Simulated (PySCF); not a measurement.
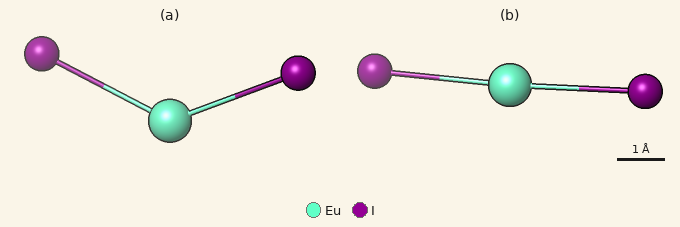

The structure of EuI2 before (left) and after (right) a relaxation, at one scale.

The picture is a ball-and-stick view, seen at a tilt.

Method: RKS PBE0, Eu lcecp-0-SVP with ECP53, I def2-SVP with ECP28; non-relativistic Hamiltonian with scalar-relativistic core potentials; density fitting in PySCF. Set-up: symmetry kept (C2v).

### What changed between the two?

The Eu atom moves most after the best rigid fit: 0.80 Å. Largest moves by element: Eu 0.80 Å, I 0.43 Å. Near-neighbour distances that change, for instance: Eu–I 3.129 → 3.015 Å. Bond angles that change, for instance: I–Eu–I 131.8° → 176.8°. The energy falls by 0.140 eV in 13 geometry steps. Largest force component: 0.69 eV/Å at the start, 0.0038 eV/Å at the end. The forces were under the threshold at step 9 (counted from 0), but the run went on from there.

Cost: the PySCF run behind this (3 atoms in its input) took 54 s of wall time on 2 threads of Arm Neoverse V1. The host was shared with other jobs, which can slow a run.
